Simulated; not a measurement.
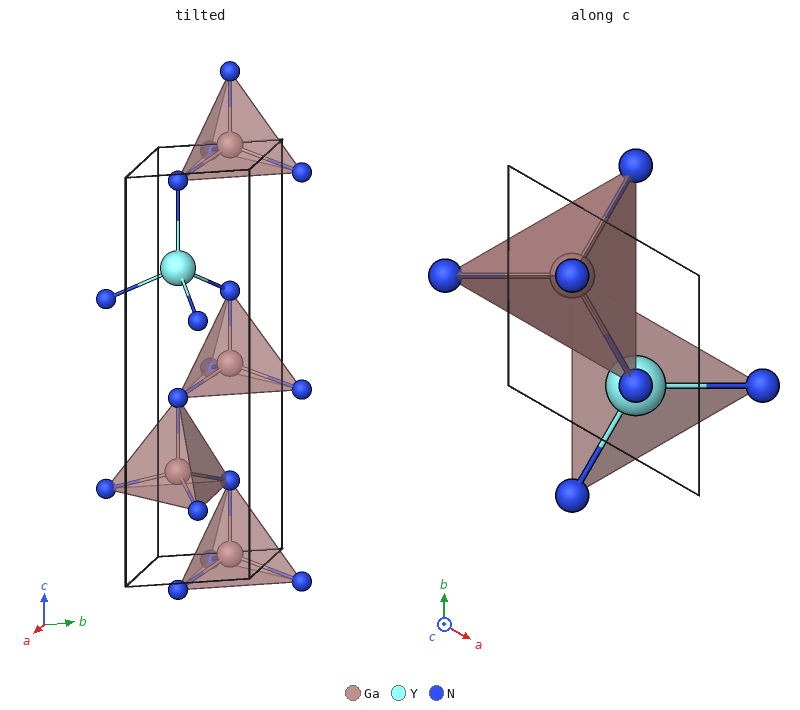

This polyhedral model is shown slightly off an axis and along the c axis. The wireframe shows the conventional unit cell. Some neighbours outside the box are added.

YGa3N4, space group P3m1 (No. 156), a = 3.316 Å, b = 3.316 Å, c = 10.878 Å, α = 90.00°, β = 90.00°, γ = 120.00°. Provenance: a structure type filled with these elements by a generator (whether the compound takes this form wasn't checked). Earlier steps of the study, as a rule a relaxation of our own, may have changed the cell and positions, so they can lie some per cent off the listed ones. The program was used for an electronic-structure calculation on it.

This one geometry was computed with an electronic-structure code (DFT, plane waves, PAW) at five levels of theory: PBE0, r2SCAN, HSE06, PBE with spin-orbit coupling and PBE. It was relaxed beforehand with r2SCAN.

### Which level gives the highest pressure at this volume, and what does that say about its equilibrium volume?

Highest: PBE with spin-orbit coupling (4.4 GPa) and PBE (4.4 GPa), which points to the largest equilibrium volume. Lowest, with the smallest volume: PBE0 (-0.5 GPa) and HSE06 (-0.4 GPa). Levels within 0.5 GPa of each other can't be told apart.

### How does the band gap change with the level of theory?

PBE with spin-orbit coupling: a gap of 1.60 eV, indirect; PBE: a gap of 1.60 eV, indirect; r2SCAN: a gap of 1.97 eV, indirect; HSE06: a gap of 2.67 eV, indirect; PBE0: a gap of 3.34 eV, indirect.

### Collect the results in a table.

| level | cutoff (eV) | k-mesh of the run's cell | gap (eV) | pressure (GPa) |
| --- | --- | --- | --- | --- |
| PBE0 | 420 | 6×6×2 | 3.34 | -0.5 |
| r2SCAN | 500 | 12×12×2 | 1.97 | 0.0 |
| HSE06 | 420 | 6×6×2 | 2.67 | -0.4 |
| PBE with spin-orbit coupling | 420 | 12×12×2 | 1.60 | 4.4 |
| PBE | 420 | 12×12×2 | 1.60 | 4.4 |

Gaps are taken on the k-mesh, the band path or extra points of each run.

Time and hardware: 5 timed runs behind this (inputs of 8 atoms) took 8.4 to 84 s of wall time each (median 49 s), on 4 threads of Arm Neoverse V2. For example: PBE band structure, 8.4 s; r2SCAN single point, 10 s; HSE06 single point, 83 s; PBE0 single point, 84 s. Launch command: `dft run input.yaml --threads 4 --pin off --max-ram 6451MiB --backend cpu --events-out ev --progress --plain --runs-dir out`. Each time covers all that its run computed. The hosts were shared, and the program was a development build.
